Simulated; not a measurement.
SiH₂Cl₂ and related structures: several calculations on one system

Part 1: Relaxation

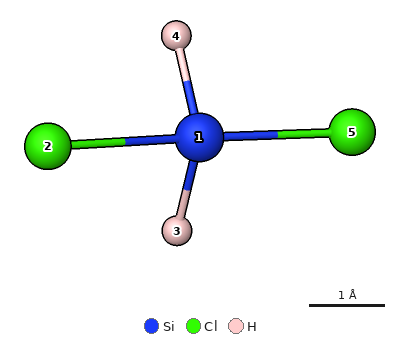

This is the input geometry for a relaxation of SiH2Cl2. A ball-and-stick model, seen at a tilt.

Theory: RKS PBE0-D4/def2-TZVP.

The input:
```yaml
crystal:
  periodic: [false, false, false]
  atoms:
    - {symbol: Si, position_ang: [-1.145601, -0.725687, 0.139368]}
    - {symbol: Cl, position_ang: [0.786309, -1.870065, 0.631472]}
    - {symbol: H, position_ang: [-0.974888, -1.091680, -1.273407]}
    - {symbol: H, position_ang: [-1.830114, -1.463899, 1.208684]}
    - {symbol: Cl, position_ang: [-2.853714, 0.592578, -0.267489]}
basis:
  gaussian: {orbitals: def2-TZVP}
hamiltonian: {xc: pbe0, dispersion: d4}
relax: {f_tol: 0.005, max_steps: 200}
```

Run as
```bash
dft run in.yaml --threads 8 --pin off --events-out ev --progress --plain --max-ram 19148MiB
```

Question: Where does the relaxation end?

Answer: Over 8 geometry steps the energy falls by 52.6 kcal/mol. The largest force component goes from 2 to 0.0033 eV/Å. The largest move after the best rigid fit is that of Cl2, 0.90 Å. By element the largest moves are Cl 0.90 Å, H 0.54 Å, Si 0.34 Å. Near-neighbour distances that change, for instance: Si1–Cl2 2.299 → 2.040 Å, Si1–Cl5 2.196 → 2.040 Å, Si1–H3 1.469 → 1.475 Å. Among the angles between lasting bonds that change: Cl2–Si1–Cl5 172.9° → 110.1°, Cl2–Si1–H3 89.1° → 108.5°, H3–Si1–H4 129.0° → 112.7°.

The structure at the end:

```xyz
5

Si   -1.2718   -1.0277    0.0473
Cl    0.6545   -0.9797    0.7176
H    -1.2732   -1.5348   -1.3381
H    -2.0653   -1.8698    0.9626
Cl   -2.0621    0.8532    0.0491
```

The end point in the same view:

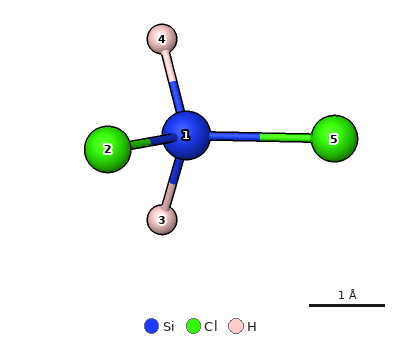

Part 2: Relaxation

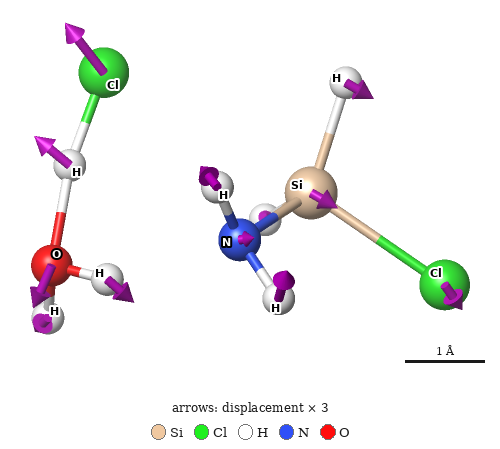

A relaxation of SiNH7OCl2 (started from a transition state, displaced along its imaginary mode). The starting structure is drawn; purple arrows show the displacements, 3 times their true length. The two geometries are superimposed by the best rigid fit.

A ball-and-stick model, seen at a tilt.

Theory: RKS PBE0-D4/def2-TZVP. Settings: force threshold 0.005 eV/Å; at most 200 steps.

Question: Describe the change and its energy.

Answer: A Cl atom moves most after the best rigid fit: 0.30 Å. By element the largest moves are Cl 0.30 Å, H 0.22 Å, O 0.21 Å, Si 0.13 Å, N 0.07 Å. Near-neighbour distances that change, for instance: Cl–Si 3.064 → 3.442 Å, H–O 1.345 → 1.618 Å, H–O 0.813 → 0.985 Å, Cl–H 1.274 → 1.341 Å. Among the angles between lasting bonds that change: H–O–H 103.1° → 107.0°, Cl–Si–N 101.9° → 105.7°, H–Si–H 115.4° → 111.7°. After 15 geometry steps the energy has fallen by 1.457 eV. The largest force component goes from 11 to 0.0046 eV/Å.

Part 3: Reaction

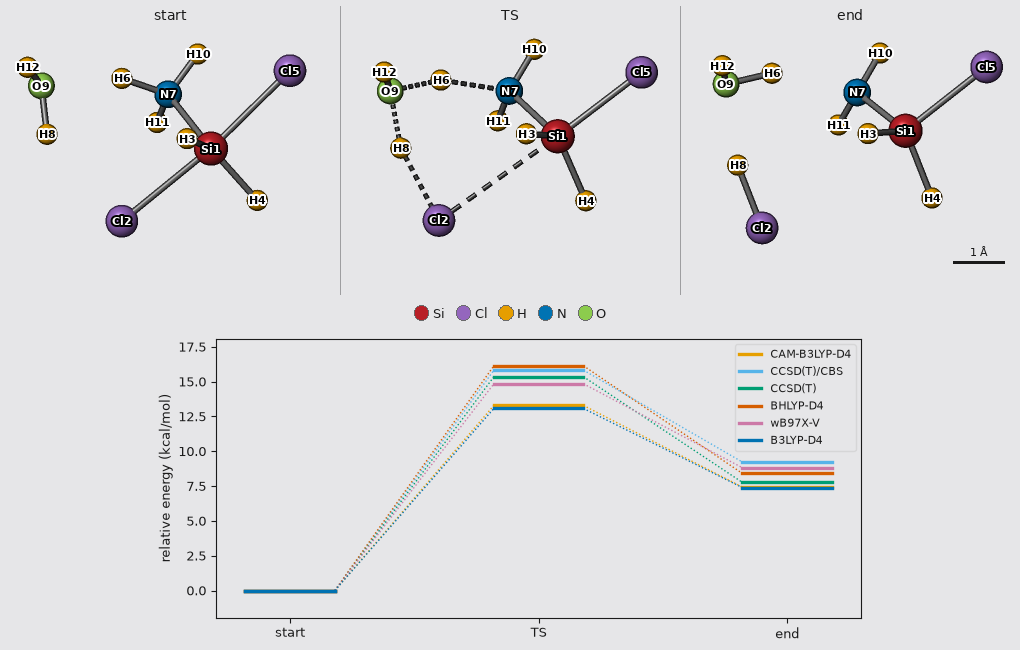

A reaction step of SiNH7OCl2, with its energy diagram. The picture is a ball-and-stick view, seen at a tilt. Dashed sticks mark bonds that form or break.

Stationary points at PBE0-D4/def2-TZVP, single-point energies with CAM-B3LYP-D4, CCSD(T)/CBS, CCSD(T), BHLYP-D4, wB97X-V, B3LYP-D4 (def2-TZVPP where no basis is named). The energies are electronic, without zero-point or thermal terms, and both ends are the minima reached downhill from the saddle, with any fragments still in contact. CCSD(T)/CBS stands for a frozen-core estimate: MP2 correlation extrapolated from def2-TZVPP and def2-QZVPP, CCSD(T) minus MP2 from the smaller set.

> What happens, and what does it cost?

Counted by bonded pieces, the start holds H₂O + SiH₅NCl₂ and the end holds HCl + H₂O + SiH₄NCl. From the start over the saddle to the end, bonds form: Cl2–H8 (2.29 → 1.61 → 1.34 Å), H6–O9 (1.76 → 1.09 → 0.98 Å). Bonds break: Si1–Cl2 (2.30 → 2.88 → 3.44 Å), H6–N7 (1.04 → 1.48 → 1.88 Å), H8–O9 (0.97 → 1.15 → 1.62 Å). The saddle has one imaginary mode, 458i cm⁻¹. With CAM-B3LYP-D4 the barrier is 13.3 kcal/mol from the start and 5.9 kcal/mol from the end, and the end lies 7.4 kcal/mol above the start.

```tsv
level	barrier from the start (kcal/mol)	barrier from the end (kcal/mol)	the end less the start (kcal/mol)
CAM-B3LYP-D4	13.3	5.9	7.4
CCSD(T)/CBS	15.8	6.6	9.2
CCSD(T)	15.4	7.6	7.8
BHLYP-D4	16.1	7.7	8.4
wB97X-V	14.9	6.0	8.8
B3LYP-D4	13.1	5.7	7.4
```

Against CCSD(T)/CBS, BHLYP-D4 comes closest on the barrier from the start (+0.3 kcal/mol) and B3LYP-D4 misses most (−2.8 kcal/mol).

Timing: 20 of the runs behind this (inputs of 5 to 12 atoms) needed 2.2 s to 3.1 min of wall time each (median 5.5 s), on 8 threads of Arm Neoverse V1. Of these: B3LYP-D4/def2-TZVPP (3 runs, 12 atoms), 2.2 to 2.4 s each; BHLYP-D4/def2-TZVPP (3 runs, 12 atoms), 2.3 s each; wB97X-V/def2-TZVPP (3 runs, 12 atoms), 5.5 to 6 s each; PBE0-D4/def2-TZVP relaxation (5 atoms), 6 s; PBE0-D4/def2-TZVP vibrational analysis (3 runs, 12 atoms), 2.1 to 2.2 min each; CCSD(T)/def2-TZVPP (3 runs, 12 atoms), 3.1 min each. This isn't a like-for-like benchmark. The hosts were shared, and the program was a development build.
